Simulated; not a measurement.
## Li on Nb(110), shortbridge start, 2x2 cell: work function, bands and core levels

What would XPS and UPS show for Li on Nb(110), shortbridge start, 2x2 cell?

Main program and level: unnamed code; DFT, PBE, plane-wave PAW, default files, scalar-relativistic.

## (1) The starting structure

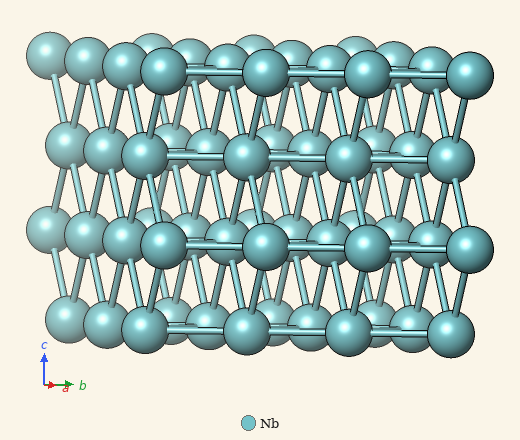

Start, viewed from the side, with the c axis up; niobium teal. 3×3×1 cells are drawn. Some periodic images of atoms are drawn too.

The cell holds 4 atoms: 4 Nb. Its edges and angles: a = 3.310 Å, b = 2.867 Å, c = 22.022 Å, α = 90.0°, β = 90.0°, γ = 54.7°. It derives from Nb. Vacuum lies along c.

## (2) The clean face

The clean face is the reference for what the added atoms change.

input.yaml reads:

```yaml
crystal:
  lattice:
    - [3.31, 0.0, 0.0]
    - [1.655, 2.3405234457, 0.0]
    - [0.0, 0.0, 22.0215703372]
  atoms:
    - { symbol: Nb, position: [0.0, 0.0, 0.659424833] }
    - { symbol: Nb, position: [0.5, 0.0, 0.553141611] }
    - { symbol: Nb, position: [0.0, 0.0, 0.446858389] }
    - { symbol: Nb, position: [0.5, 0.0, 0.340575167] }
kpoints:
  mp_grid: { grid: [16, 16, 1] }
scf:
  occupations: { method: fermi_dirac, width: 0.05 }
  n_extra_bands: 12
hamiltonian:
  xc: pbe
  pseudopotentials: { kind: paw }
output:
  forces: true
  write_potential: true
  volumetric_format: []
  dos:
    projected: true
    de: 0.05
    e_range: [-30, 12]
    method: { smearing: { sigma: 0.1, scheme: gaussian } }
efield:
  axis: 3
  dipole_correction: true
relax:
  f_tol: 0.03
  max_steps: 50
  constraints: [{ sites: [2, 3] }]
```

Started as:

```bash
dft run input.yaml --threads 8 --pin off --max-ram 20480MiB --backend cpu --events-out ev --progress --plain --runs-dir out
```

Numbers of over 12 decimals in the logs are rounded to 6 here.

The log of the run:

```text
scf.n_extra_bands = 12 over 26 filled bands (N_el = 52.0): the run solves 38 bands
Engine: dft, aarch64-unknown-linux-gnu
Pseudopotentials: kind: paw
Pseudopotential: Nb, paw, valence charge 13, recommended cutoff 420 eV (normal), Nb.paw
Functional definition: PBE
  parameter kappa = 0.804
  parameter beta = 0.066725
  exchange = pbe_x(kappa = kappa, mu = beta*pi^2/3)
  correlation = pbe_c(beta = beta)
Crystal: 4 atoms, lattice volume = 170.604 Å³
Basis set: ecut = 420 eV, 3347 PW (Γ), exchange–correlation on 48×40×300 points (8 copies of the dense FFT grid, shifted against one another)
Bands: 38, of which v1, the nominal top of the filled ones, is band 26 counted from 1 (25 counted from 0)
Symmetry: 4 space group operations
k-points: 73 of 256
Non-local potential: Nb, projectors of the file, l = 0: 3, l = 1: 2, l = 2: 2, l = 3: 1
PAW form: soft (Blöchl's): semilocal exchange-correlation on the pseudo side does not see the compensation charge
PAW one-centre angular grid: Nb, 590 points (default); XC on 64 Gauss nodes
Initial density: superposition of atomic densities (neutral atoms: chi_scale 0, normalization atom), corrected by the library's trained network
Initial wavefunctions: pseudopotential atomic-orbital guess
Functional: x = pbe(κ = 0.804, μ = 0.219515), c = pbe(β = 0.066725)
SCF iter   1: F=—  HF=-18207.215434 eV  |F-HF|=—  |Δ(HF+E_count)|=         —  Δρ=1.05e-2  dr2=3.48e0  ethr=1.77e-3  p=0.000 e·Å  D=1.42e-13 V/Å  ΔV_dip=-0.00 eV  dr2_dipole=2.90e-6  V_vac-E_F(+/−)=4.88/4.88 eV  ⟨swp⟩=7.4  Hψ=11995  notcnv=0  defer=36
efield: sawtooth ramp at fractional position 0.9500 (placed from the atoms, in the widest stretch of the axis that holds none; the zero of the levels goes with the place), width 0.1000; the density the first Hamiltonian is built on has a dipole p = 0.000 e·Å; the dipole correction subtracts the counter field D = 1.42e-13 V/Å, which shifts the + side's vacuum level by -0.00 eV against the − side's; the planar-averaged density in the ramp window peaks in size at 2.9e-5 e/Å³
preconditioner: auto → LDOS  [metal: Δε(μ)=0.003 eV  Ē_g=4.469 eV  σ=0.050 eV  W_gap=0.01  n_scr=14 (ndim 8)  ℏωp=12.7 eV  f_vac=0.492  D(μ)=4.91/eV (n_scr^D=16)  β→1.0]
SCF iter   2: F=—  HF=-18207.107963 eV  |F-HF|=—  |Δ(HF+E_count)|=   1.07e-1  Δρ=3.13e-3  dr2=1.68e-1  ethr=1.77e-3  p=-0.000 e·Å  D=-4.61e-7 V/Å  ΔV_dip=0.00 eV  dr2_dipole=1.10e-6  V_vac-E_F(+/−)=4.48/4.48 eV  ⟨swp⟩=1.9  Hψ=3644  notcnv=0  defer=169
SCF iter   3: F=—  HF=-18207.104220 eV  |F-HF|=—  |Δ(HF+E_count)|=   3.74e-3  Δρ=7.89e-4  dr2=1.03e-2  ethr=3.22e-4  p=-0.000 e·Å  D=-2.34e-6 V/Å  ΔV_dip=0.00 eV  dr2_dipole=1.99e-7  V_vac-E_F(+/−)=4.55/4.55 eV  ⟨swp⟩=2.0  Hψ=3087  notcnv=0  defer=239
SCF iter   4: F=—  HF=-18207.103559 eV  |F-HF|=—  |Δ(HF+E_count)|=   6.61e-4  Δρ=1.85e-4  dr2=1.20e-4  ethr=1.97e-5  p=0.000 e·Å  D=6.84e-7 V/Å  ΔV_dip=-0.00 eV  dr2_dipole=2.99e-9  V_vac-E_F(+/−)=4.53/4.53 eV  ⟨swp⟩=2.0  Hψ=3257  notcnv=0  defer=240
iter 5 did not close the SCF: its close was put off for the readings that it lacked (scf_convergence_deferred on its scf_iter line)
SCF iter   5: F=-18207.103558 eV  HF=-18207.103557 eV  |F-HF|=1.06e-6  |Δ(HF+E_count)|=   2.18e-6  Δρ=3.83e-5  dr2=4.32e-6  ethr=2.30e-7  p=0.000 e·Å  D=3.85e-7 V/Å  ΔV_dip=-0.00 eV  dr2_dipole=1.67e-10  V_vac-E_F(+/−)=4.53/4.53 eV  ⟨swp⟩=2.0  Hψ=3462  notcnv=0  defer=238
SCF iter   6: F=-18207.103560 eV  HF=-18207.103561 eV  |F-HF|=5.83e-7  |Δ(HF+E_count)|=   3.66e-6  Δρ=1.23e-5  dr2=1.02e-6  ethr=8.30e-9  p=0.000 e·Å  D=2.96e-7 V/Å  ΔV_dip=-0.00 eV  dr2_dipole=1.65e-12  V_vac-E_F(+/−)=4.53/4.53 eV  ⟨swp⟩=13.7  Hψ=23623  notcnv=0
SCF 1 converged in 6 iterations: F = -18207.103560 eV  dr2 = 1.02e-6
  greatest PAW one-centre occupation: 0.998 electrons in one spin orbital (limit 2), on the Nb atom at site 1 (counted from 0), in its partial waves of l = 0
relax step   1: F+E_penalty+E_count = -18207.10356019 eV  Δ(F+E_penalty+E_count) = +0.000e0 eV  max|allowed force component| = 4.081e-1 eV/Å  Δτ_max = 0.0000 Å  (6 SCF iters, dr2 threshold 2.25e-5 eV, accepted)
Initial density: handed on by an earlier stage of this run
Initial wavefunctions: those handed on with the density
iter 1 solved again at ethr=1.91e-3 eV; its pass at ethr=3.10e-3 eV (dr2=9.96e-1 eV) is discarded
SCF iter   1: F=—  HF=-18207.172202 eV  |F-HF|=—  |Δ(HF+E_count)|=         —  Δρ=1.13e-2  dr2=9.46e-1  ethr=1.91e-3  p=0.000 e·Å  D=2.65e-7 V/Å  ΔV_dip=-0.00 eV  dr2_dipole=9.20e-3  V_vac-E_F(+/−)=4.57/4.57 eV  ⟨swp⟩=1.0  Hψ=10262  notcnv=0  defer=191
efield: sawtooth ramp at fractional position 0.9500 (handed on by an earlier solve), width 0.1000; the density the first Hamiltonian is built on has a dipole p = 0.000 e·Å; the dipole correction subtracts the counter field D = 2.65e-7 V/Å, which shifts the + side's vacuum level by -0.00 eV against the − side's; the planar-averaged density in the ramp window peaks in size at 8.9e-6 e/Å³
preconditioner: auto → LDOS  [metal: Δε(μ)=0.016 eV  Ē_g=4.562 eV  σ=0.050 eV  W_gap=0.08  n_scr=14 (ndim 8)  ℏωp=12.7 eV  f_vac=0.498  D(μ)=4.79/eV (n_scr^D=14)  β→1.0]
SCF iter   2: F=—  HF=-18207.121776 eV  |F-HF|=—  |Δ(HF+E_count)|=   5.04e-2  Δρ=5.05e-3  dr2=1.87e-1  ethr=1.82e-3  p=0.012 e·Å  D=1.24e-2 V/Å  ΔV_dip=-0.27 eV  dr2_dipole=1.62e-3  V_vac-E_F(+/−)=4.26/4.53 eV  ⟨swp⟩=2.2  Hψ=3834  notcnv=0  defer=194
SCF iter   3: F=—  HF=-18207.107786 eV  |F-HF|=—  |Δ(HF+E_count)|=   1.40e-2  Δρ=1.83e-3  dr2=2.53e-2  ethr=3.59e-4  p=0.005 e·Å  D=4.81e-3 V/Å  ΔV_dip=-0.11 eV  dr2_dipole=1.66e-3  V_vac-E_F(+/−)=4.44/4.55 eV  ⟨swp⟩=2.8  Hψ=4238  notcnv=0  defer=235
SCF iter   4: F=—  HF=-18207.104443 eV  |F-HF|=—  |Δ(HF+E_count)|=   3.34e-3  Δρ=3.85e-4  dr2=5.27e-4  ethr=4.86e-5  p=0.005 e·Å  D=5.75e-3 V/Å  ΔV_dip=-0.13 eV  dr2_dipole=1.27e-5  V_vac-E_F(+/−)=4.42/4.54 eV  ⟨swp⟩=2.4  Hψ=4315  notcnv=0  defer=248
SCF iter   5: F=—  HF=-18207.104356 eV  |F-HF|=—  |Δ(HF+E_count)|=   8.69e-5  Δρ=1.10e-4  dr2=3.97e-5  ethr=1.01e-6  p=0.005 e·Å  D=5.71e-3 V/Å  ΔV_dip=-0.13 eV  dr2_dipole=2.86e-6  V_vac-E_F(+/−)=4.42/4.54 eV  ⟨swp⟩=2.5  Hψ=3863  notcnv=0  defer=249
SCF iter   6: F=-18207.104366 eV  HF=-18207.104372 eV  |F-HF|=5.31e-6  |Δ(HF+E_count)|=   1.54e-5  Δρ=3.19e-5  dr2=6.20e-6  ethr=2.00e-8  p=0.005 e·Å  D=5.53e-3 V/Å  ΔV_dip=-0.12 eV  dr2_dipole=2.10e-6  V_vac-E_F(+/−)=4.42/4.54 eV  ⟨swp⟩=17.6  Hψ=24612  notcnv=0
SCF 2 converged in 6 iterations: F = -18207.104366 eV  dr2 = 6.20e-6
  Residual-converged pass: ⟨swp⟩=1.0  Hψ=3066  notcnv=0  max |occ|·‖R‖ = 7.0e-9 eV (tolerance 1.0e-8 eV)  dr2=6.20e-6  dr2_onsite=3.37e-8  max |Δocc| = 2.6e-10
relax step   2: F+E_penalty+E_count = -18207.10436626 eV  Δ(F+E_penalty+E_count) = -8.061e-4 eV  max|allowed force component| = 5.159e-1 eV/Å  Δτ_max = 0.1926 Å  (6 SCF iters, dr2 threshold 1.04e-5 eV, accepted)
iter 1 solved again at ethr=4.84e-4 eV; its pass at ethr=3.10e-3 eV (dr2=2.52e-1 eV) is discarded
SCF iter   1: F=—  HF=-18207.143814 eV  |F-HF|=—  |Δ(HF+E_count)|=         —  Δρ=5.45e-3  dr2=2.55e-1  ethr=4.84e-4  p=0.005 e·Å  D=5.53e-3 V/Å  ΔV_dip=-0.12 eV  dr2_dipole=3.56e-3  V_vac-E_F(+/−)=4.40/4.52 eV  ⟨swp⟩=1.5  Hψ=9172  notcnv=0  defer=232
efield: sawtooth ramp at fractional position 0.9500 (handed on by an earlier solve), width 0.1000; the density the first Hamiltonian is built on has a dipole p = 0.005 e·Å; the dipole correction subtracts the counter field D = 5.53e-3 V/Å, which shifts the + side's vacuum level by -0.12 eV against the − side's; the planar-averaged density in the ramp window peaks in size at 6.3e-6 e/Å³
preconditioner: auto → LDOS  [metal: Δε(μ)=0.012 eV  Ē_g=4.486 eV  σ=0.050 eV  W_gap=0.06  n_scr=14 (ndim 8)  ℏωp=12.7 eV  f_vac=0.494  D(μ)=5.45/eV (n_scr^D=36)  β→1.0]
SCF iter   2: F=—  HF=-18207.130361 eV  |F-HF|=—  |Δ(HF+E_count)|=   1.35e-2  Δρ=1.94e-3  dr2=1.78e-2  ethr=4.84e-4  p=-0.000 e·Å  D=-1.48e-4 V/Å  ΔV_dip=0.00 eV  dr2_dipole=6.94e-6  V_vac-E_F(+/−)=4.55/4.55 eV  ⟨swp⟩=2.2  Hψ=3440  notcnv=0  defer=232
SCF iter   3: F=—  HF=-18207.129132 eV  |F-HF|=—  |Δ(HF+E_count)|=   1.23e-3  Δρ=9.44e-4  dr2=7.11e-3  ethr=3.42e-5  p=0.003 e·Å  D=3.26e-3 V/Å  ΔV_dip=-0.07 eV  dr2_dipole=8.46e-4  V_vac-E_F(+/−)=4.46/4.54 eV  ⟨swp⟩=3.3  Hψ=5442  notcnv=0  defer=234
SCF iter   4: F=—  HF=-18207.128123 eV  |F-HF|=—  |Δ(HF+E_count)|=   1.01e-3  Δρ=2.94e-4  dr2=6.74e-4  ethr=1.37e-5  p=0.003 e·Å  D=2.72e-3 V/Å  ΔV_dip=-0.06 eV  dr2_dipole=9.12e-5  V_vac-E_F(+/−)=4.48/4.54 eV  ⟨swp⟩=1.9  Hψ=3340  notcnv=0  defer=235
SCF iter   5: F=—  HF=-18207.128085 eV  |F-HF|=—  |Δ(HF+E_count)|=   3.77e-5  Δρ=5.31e-5  dr2=2.83e-5  ethr=1.30e-6  p=0.002 e·Å  D=2.55e-3 V/Å  ΔV_dip=-0.06 eV  dr2_dipole=5.80e-6  V_vac-E_F(+/−)=4.48/4.54 eV  ⟨swp⟩=2.1  Hψ=3300  notcnv=0  defer=235
SCF iter   6: F=-18207.128085 eV  HF=-18207.128086 eV  |F-HF|=8.02e-7  |Δ(HF+E_count)|=   5.49e-7  Δρ=1.38e-5  dr2=1.02e-6  ethr=3.20e-8  p=0.002 e·Å  D=2.60e-3 V/Å  ΔV_dip=-0.06 eV  dr2_dipole=3.11e-7  V_vac-E_F(+/−)=4.48/4.54 eV  ⟨swp⟩=16.8  Hψ=23319  notcnv=0
SCF 3 converged in 6 iterations: F = -18207.128085 eV  dr2 = 1.02e-6
relax step   3: F+E_penalty+E_count = -18207.12808502 eV  Δ(F+E_penalty+E_count) = -2.372e-2 eV  max|allowed force component| = 1.889e-2 eV/Å  Δτ_max = 0.0912 Å  (6 SCF iters, dr2 threshold 1.66e-5 eV, accepted)
iter 1 solved again at ethr=1.95e-9 eV; its pass at ethr=3.10e-3 eV (dr2=1.01e-6 eV) is discarded
SCF iter   1: F=—  HF=-18207.128060 eV  |F-HF|=—  |Δ(HF+E_count)|=         —  Δρ=1.38e-5  dr2=1.01e-6  ethr=1.95e-9  p=0.002 e·Å  D=2.60e-3 V/Å  ΔV_dip=-0.06 eV  dr2_dipole=3.09e-7  V_vac-E_F(+/−)=4.48/4.54 eV  ⟨swp⟩=1.0  Hψ=7300  notcnv=0
efield: sawtooth ramp at fractional position 0.9500 (handed on by an earlier solve), width 0.1000; the density the first Hamiltonian is built on has a dipole p = 0.002 e·Å; the dipole correction subtracts the counter field D = 2.60e-3 V/Å, which shifts the + side's vacuum level by -0.06 eV against the − side's; the planar-averaged density in the ramp window peaks in size at 6.4e-6 e/Å³
preconditioner: auto → LDOS  [metal: Δε(μ)=0.029 eV  Ē_g=4.486 eV  σ=0.050 eV  W_gap=0.14  n_scr=14 (ndim 8)  ℏωp=12.7 eV  f_vac=0.494  D(μ)=5.21/eV (n_scr^D=28)  β→1.0]
SCF iter   2: F=—  HF=-18207.128086 eV  |F-HF|=—  |Δ(HF+E_count)|=   2.62e-5  Δρ=9.91e-6  dr2=6.47e-7  ethr=1.95e-9  p=0.002 e·Å  D=2.60e-3 V/Å  ΔV_dip=-0.06 eV  dr2_dipole=8.65e-8  V_vac-E_F(+/−)=4.48/4.54 eV  ⟨swp⟩=2.3  Hψ=4094  notcnv=0
SCF iter   3: F=-18207.128086 eV  HF=-18207.128086 eV  |F-HF|=5.06e-8  |Δ(HF+E_count)|=   3.89e-8  Δρ=2.74e-6  dr2=5.69e-8  ethr=1.92e-10  p=0.002 e·Å  D=2.62e-3 V/Å  ΔV_dip=-0.06 eV  dr2_dipole=2.22e-8  V_vac-E_F(+/−)=4.48/4.54 eV  ⟨swp⟩=9.7  Hψ=19853  notcnv=0
SCF 4 converged in 3 iterations: F = -18207.128086 eV  dr2 = 5.69e-8
relax step   4: F+E_penalty+E_count = -18207.12808600 eV  Δ(F+E_penalty+E_count) = -9.782e-7 eV  max|allowed force component| = 1.875e-2 eV/Å  Δτ_max = 0.0000 Å  (3 SCF iters, accepted)
NSCF: frozen V_eff on 73 k-points
the band table was solved once a step of the walk had ended and its energy, with any forces and stress, was formed, with the checks that follow a solve (14229 applications of the Hamiltonian). They found nothing against the state; the energy, forces and stress were not computed again (output.eigenvalues in the input reference)
WARN: The output density's exchange-correlation potential varies sharply where the density is thin. Do not read a vacuum level from v_tot or v_xc, or from such a field of the output density. On a cell that repeats whose density bears no net charge and no dipole along the vacuum's axis use v_es (v_loc + v_h of the components); under efield.dipole_correction with no amplitude use v_es + v_field, which holds any externa [...]
SCF converged after 3 iterations
Free energy (F): -18207.128086 eV
Harris-Foulkes:  -18207.128086 eV  (|F-HF|=5.06e-8)
Internal energy: -18207.084410 eV  (E = F + TS)
E sigma→0 (E₀):  -18207.106248 eV
Entropy (-TS):   -0.043676 eV (-10.919 meV/atom)
Fermi energy:    5.103069 eV
Dipole field:    D = 0.002408 V/Å  (p = 0.002270 e·Å, saw-weighted, corrected)
Work function:   Φ+ = 4.4815 eV   Φ− = 4.5345 eV
Levels:          The Fermi level and band energies are counted from a zero that moves with the ramp; work functions are not
--- Per-component energies (eV) ---
  E_band       = -934.143978
  E_kinetic    = 1574.491829
  E_local      = -42885.475369  (includes V_loc(G=0)·N_el)
  E_nonlocal   = 481.648018
  E_hartree    = 20586.978629
  E_xc         = -699.150896
  E_vxc        = -847.723706  (∫ρ·V_xc dr)
  E_paw        = -12293.976255  (= ΣΔE_a)
  E_vpaw       = -431.038016  (= ΣTr[D̂ρ^β])
  E_aug_tail   = 0.000026  (compensation charges beyond the density's cutoff)
  E_efield     = 0.000003  (sawtooth field / dipole correction)
  E_vefield    = 0.002798  (∫n·V_field dr)
  E_ewald      = 15028.399606
  E_smearing   = -0.043676  (= −TS)
  E_closure    = 0.000000  (closes the sum)
  Σ components = -18207.128086   (vs F -18207.128086, Δ=0.00e0)
--- Forces (eV/Å), atoms counted from 1 ---
  atom   1  Nb     0.00000000     0.00000000     0.01341343
  atom   2  Nb     0.00000000    -0.00000000    -0.01874588
  atom   3  Nb     0.00000000    -0.00000000    -0.44294197
  atom   4  Nb     0.00000000     0.00000000     0.44835748
  max |Σ_I F_I| component: 8.30e-5 eV/Å
--- Band table (eV; the first three rows and the last of 73) ---
  k-point 0: bands = [... 22 lower, 4.5642, 4.6255, 4.7963, 5.1996, 5.3026, 5.6885, 5.7676, 6.8096, ... 8 higher]
  k-point 1: bands = [... 22 lower, 4.6241, 4.7066, 4.8528, 5.2880, 5.3458, 5.5984, 5.6077, 6.3471, ... 8 higher]
  k-point 2: bands = [... 22 lower, 4.5666, 4.9256, 5.0520, 5.1626, 5.2192, 5.4645, 5.5752, 5.7569, ... 8 higher]
  k-point 72: bands = [... 22 lower, 3.9948, 4.4507, 4.5160, 4.5972, 5.1601, 5.1754, 5.3398, 6.8803, ... 8 higher]
--- Relaxed structure (4 steps of the walk, 4 accepted, 0 SCFs on fresh bases) ---
  F+E_penalty+E_count = -18207.12808600 eV   max|allowed force component| = 1.875e-2 eV/Å
  atoms:
    - { symbol: Nb, position: [1.2027483061053307e-18, -2.4054966122106615e-18, 0.654819] }
    - { symbol: Nb, position: [0.5, 2.8929792253028433e-19, 0.553696] }
    - { symbol: Nb, position: [0.0, 0.0, 0.446858389] }
    - { symbol: Nb, position: [0.5, 0.0, 0.340575167] }
```

The job ended after 18 s (8 threads of Arm Neoverse V1, shared host; peak memory 0.87 GiB).

Step by step:

| step | energy less that of the first step (eV) | largest force component (eV/Å) |
| --- | --- | --- |
| 1 | 0.0000 | 0.4081 |
| 2 | -0.0008 | 0.5159 |
| 3 | -0.0245 | 0.0189 |
| 4 | -0.0245 | 0.0187 |

The run keeps the 4 symmetry operations that it works with, so distortions that break them were not tested.

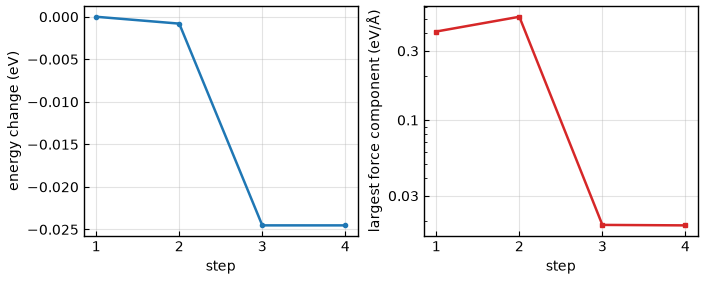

Energy and largest force along the relaxation.

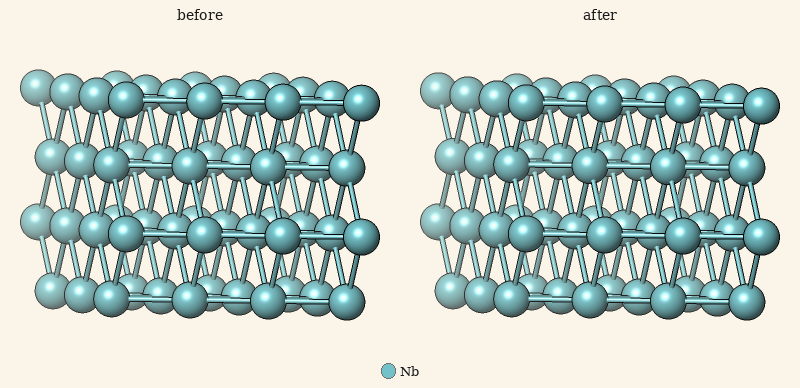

The structure before and after the relaxation, drawn at the same scale.

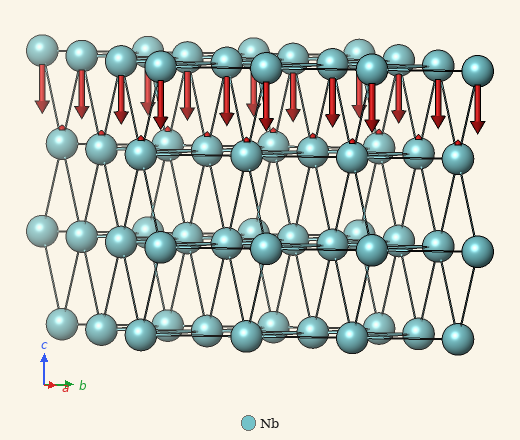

Displacements in the relaxation, exaggerated; the longest in the cell stands for 0.10 Å. 3×3×1 cells are drawn. Some periodic images of atoms are drawn too.

The atoms that moved most (Å):

| atom | dx | dy | dz | length |
| --- | --- | --- | --- | --- |
| Nb1 | 0.000 | 0.000 | -0.101 | 0.101 |
| Nb2 | 0.000 | 0.000 | 0.012 | 0.012 |

The relaxed structure:

```xyz
4
Lattice="3.3100 0.0000 0.0000 1.6550 2.3405 0.0000 0.0000 0.0000 22.0216" Properties=species:S:1:pos:R:3
Nb    0.0000    0.0000   14.4201
Nb    1.6550    0.0000   12.1932
Nb    0.0000    0.0000    9.8405
Nb    1.6550    0.0000    7.5000
```

Numbers from this step:

| Item | Value |
| --- | --- |
| free energy | -18207.1281 eV |
| energy at zero smearing | -18207.1062 eV |
| smearing term TS | 0.04368 eV |
| Fermi energy | 5.103 eV |
| symmetry operations | 4 |
| zero of energy | Fermi level |
| share of occupied states in no projected shell | 0.0074 of the occupied states in the window |
| DOS at the Fermi level | 5.204 states/eV/cell |
| work function, upper face | 4.479 eV |
| work function, lower face | 4.537 eV |

The DOS has structure finer than the step of the table below, so its rows give means over 2 eV, whole bins alone (the curve runs from -30.0 to 3.02 eV). Peaks (eV: height): total -2.7: 6.11, -1.5: 8.36, -0.5: 7.30, 1.7: 4.70; Nb 4d -2.4: 5.05, -1.5: 8.11, -0.5: 6.23, 1.7: 4.15; Nb 5s -3.4: 1.41, -2.7: 1.05, -0.5: 0.848, 0.1: 0.748; Nb 5p* 0.2: 0.340, 0.8: 0.302, 1.2: 0.310, 1.5: 0.378.

* holds the states left over by the projection beside any projected weight of its own. The DOS by E, zero at the Fermi level; means over each step; values in states/eV/cell:

| E (eV) | total | Nb 4d | Nb 5s | Nb 5p* | Nb 4p |
| --- | --- | --- | --- | --- | --- |
| -8 | 0 | 0 | 0 | 0 | 0 |
| -6 | 0.0640 | 5.4e-4 | 0.0622 | 0.00118 | 0 |
| -4 | 1.47 | 0.806 | 0.631 | 0.0318 | 0 |
| -2 | 5.31 | 4.79 | 0.425 | 0.0987 | 0 |
| 0 | 5.09 | 4.36 | 0.513 | 0.216 | 0 |
| 2 | 4.59 | 4.12 | 0.231 | 0.239 | 0 |

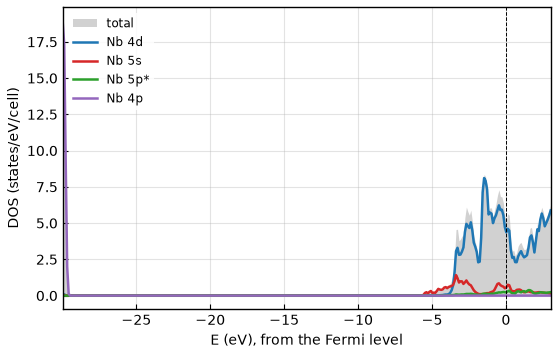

DOS against E.

(Part 1 of 4 ends here.)

[Logs are printed without paths, hosts, clocks, repeated set-up lines and the standing remarks that a program may print on its own settings, such as how far it seeks lower states.]

[Hosts, paths, dates, database ids (printed as entryN), source tags and the programs' standing remarks are cut or masked in the printed files.]

[Maps of the electrostatic potential energy from the program leave out the sawtooth potential of an applied field or a dipole correction, so their vacuum need not be flat; work functions include it.]
